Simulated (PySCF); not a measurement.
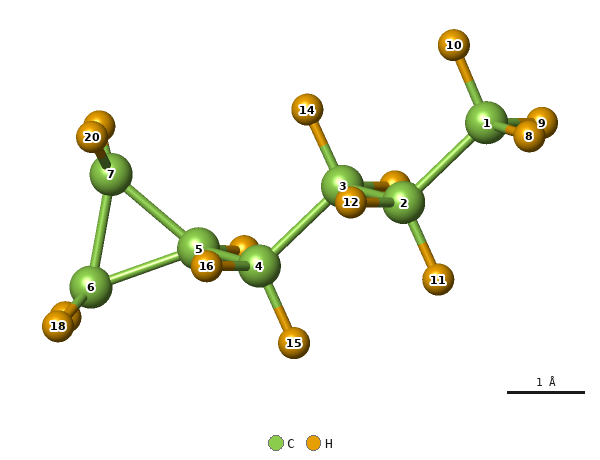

The input geometry (ball-and-stick view, seen at a tilt; atoms are numbered from 1 in the order of the input). Bond lengths as drawn: C–C 1.50 to 1.52 Å and C–H 1.09 to 1.11 Å.

## Run report: C$_{7}$H$_{14}$, NMR shielding calculation

The run: NMR shielding calculation of C$_{7}$H$_{14}$, SMILES CCCCC1CC1. Method and program: GIAO WP04/pcSseg-1 NMR shielding, non-relativistic, IEF-PCM chloroform (PySCF 2.14.0).

The geometry comes from this level: PBE0-D3(BJ)/def2-SVP. Figures and captions count atoms from 1; the log counts them from 0 in places.

## Input file
```
{"job": {"xc": "WP04", "basis": "pcSseg-1", "solvent": "chloroform", "kind": "nmr", "pop": true}, "charge": 0, "multiplicity": 1}
C      3.220320     0.699825     0.041409
C      2.088390    -0.312896    -0.021837
C      0.731587     0.313457    -0.312184
C     -0.408270    -0.694014    -0.379417
C     -1.749018    -0.061494    -0.652903
C     -3.015952    -0.723095    -0.201211
C     -2.544212     0.532969     0.472889
H      4.187426     0.218317     0.252579
H      3.321310     1.245325    -0.910928
H      3.042111     1.448937     0.829939
H      2.310797    -1.070888    -0.794141
H      2.033331    -0.868127     0.931679
H      0.782560     0.870372    -1.265774
H      0.500434     1.068592     0.460700
H     -0.189621    -1.447496    -1.157676
H     -0.461829    -1.252177     0.573002
H     -1.805797     0.475295    -1.607534
H     -2.928015    -1.663983     0.350650
H     -3.895155    -0.667220    -0.848626
H     -2.132298     0.445835     1.483341
H     -3.097022     1.459410     0.295852
```

The first line tells a small driver script what to run in PySCF; the rest is the geometry in Å.

Machine: 1 CPU thread, shared host.

Launch command:
```bash
OMP_NUM_THREADS=1 python <driver script> task.json out
```

## Output
```
coarse grid: 16288 points
cycle   1  E = -282.2500502628  dE =  4.353e-01  |g| = 7.251e-01  |ddm| = 3.955e+00
cycle   2  E = -282.1754011219  dE =  7.465e-02  |g| = 8.987e-01  |ddm| = 1.382e+00
cycle   3  E = -282.3950815698  dE = -2.197e-01  |g| = 4.045e-02  |ddm| = 8.190e-01
cycle   4  E = -282.3953375462  dE = -2.560e-04  |g| = 2.114e-02  |ddm| = 5.173e-02
cycle   5  E = -282.3954324514  dE = -9.491e-05  |g| = 6.746e-03  |ddm| = 1.959e-02
cycle   6  E = -282.3954428997  dE = -1.045e-05  |g| = 1.119e-03  |ddm| = 5.498e-03
cycle   7  E = -282.3954431817  dE = -2.820e-07  |g| = 3.308e-04  |ddm| = 1.088e-03
final grid: 153664 points
cycle   8  E = -282.4624688582  dE = -8.177e-05  |g| = 9.570e-03  |ddm| = 4.012e-02
cycle   9  E = -282.4624552885  dE =  1.357e-05  |g| = 1.200e-02  |ddm| = 1.812e-02
cycle  10  E = -282.4624934447  dE = -3.816e-05  |g| = 3.909e-04  |ddm| = 1.011e-02
cycle  11  E = -282.4624934595  dE = -1.475e-08  |g| = 2.995e-04  |ddm| = 5.309e-04
cycle  12  E = -282.4624934806  dE = -2.115e-08  |g| = 3.776e-05  |ddm| = 2.426e-04
cycle  13  E = -282.4624934809  dE = -3.005e-10  |g| = 1.155e-05  |ddm| = 3.952e-05
```

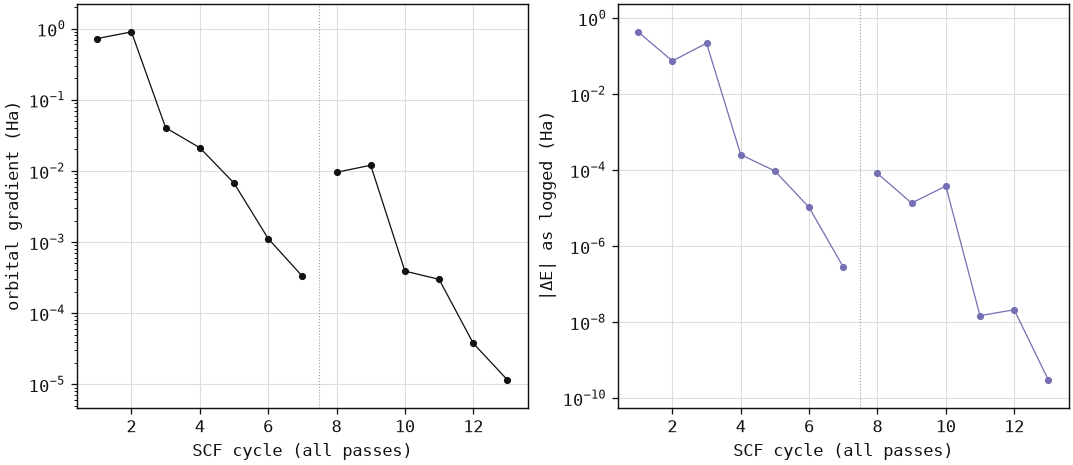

Convergence of the self-consistent field: orbital gradient and size of the energy change against the SCF cycle. The dotted line marks the change from a coarse to the final integration grid. The first 7 cycles use a coarse grid, the final grid takes over at cycle 8, and the field converges after 13 cycles in all.

```
converged SCF energy = -282.4624934809

GIAO shielding tensors (ppm)
atom      isotropic    diamagn.    paramagn.     s11        s22        s33       span
  0 C      154.644     244.874     -90.230    143.610    147.965    172.356     28.746
  1 C      144.066     248.912    -104.845    131.956    141.300    158.943     26.988
  2 C      136.834     253.385    -116.551    117.684    132.826    159.993     42.308
  3 C      133.818     250.260    -116.442    114.362    130.281    156.811     42.450
  4 C      157.922     247.914     -89.992    125.837    144.526    203.404     77.568
  5 C      165.473     258.412     -92.939    135.882    159.120    201.418     65.537
  6 C      165.590     253.860     -88.270    133.452    159.928    203.390     69.939
  7 H       30.447      25.494       4.953     26.312     27.772     37.258     10.946
  8 H       30.645      28.757       1.887     26.867     29.049     36.018      9.151
  9 H       30.651      29.770       0.881     26.767     29.245     35.941      9.174
 10 H       30.421      31.789      -1.368     25.687     30.700     34.876      9.189
 11 H       30.512      33.065      -2.554     25.901     30.908     34.726      8.825
 12 H       30.392      35.400      -5.007     26.033     31.597     33.548      7.515
 13 H       30.371      36.934      -6.563     25.421     32.600     33.092      7.672
 14 H       29.828      33.230      -3.402     24.685     30.603     34.196      9.511
 15 H       31.333      35.679      -4.346     26.324     32.693     34.982      8.657
 16 H       31.013      32.536      -1.523     24.571     29.470     38.998     14.427
 17 H       31.432      32.164      -0.732     25.837     29.430     39.029     13.192
 18 H       31.107      28.959       2.148     25.617     27.206     40.498     14.881
 19 H       31.500      33.346      -1.846     26.711     29.137     38.650     11.939
 20 H       31.142      30.183       0.959     26.052     27.043     40.330     14.278
```

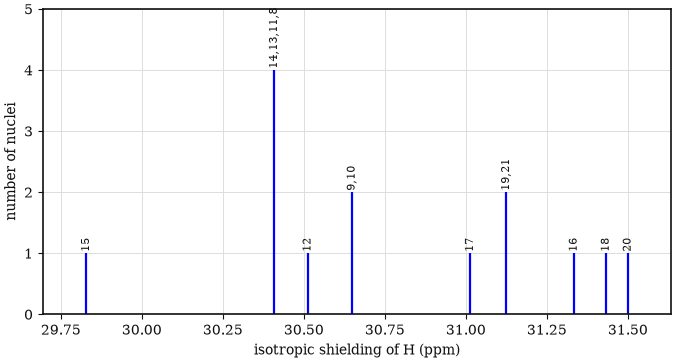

Isotropic shieldings of the hydrogen nuclei in this fixed geometry, labelled by atom number; shielding grows to the right, so chemical shift grows to the left. The least shielded is H15 (29.8 ppm), the most shielded H20 (31.5 ppm).

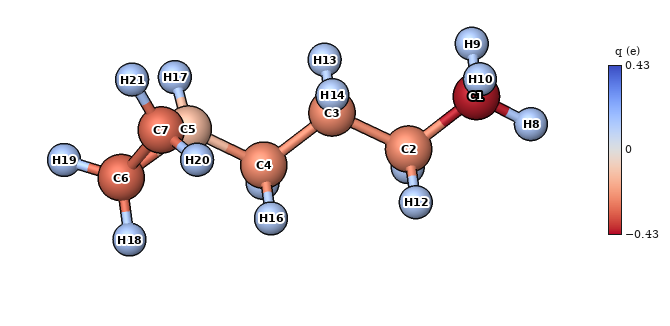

IAO charges, as the colour of each atom (ball-and-stick view, seen at a tilt; atoms are numbered from 1 in the order of the input). By element: C −0.41 to −0.13 and H +0.12 to +0.15 e.

## Key numbers

```json
{"quantity": "outcome", "value": "converged"}
{"quantity": "total energy", "value": "−282.462493 hartree"}
{"quantity": "HOMO", "value": "−8.93 eV"}
{"quantity": "LUMO", "value": "0.22 eV"}
{"quantity": "dipole moment", "value": "0.15 D"}
{"quantity": "isotropic shielding, C", "value": "133.8 to 165.6 ppm"}
{"quantity": "isotropic shielding, H", "value": "29.8 to 31.5 ppm"}
{"quantity": "wall time", "value": "36 s"}
{"quantity": "peak memory", "value": "1.1 GiB"}
```

Hardware: one thread of Intel Xeon at 2.6 GHz. The machine was shared with other jobs.
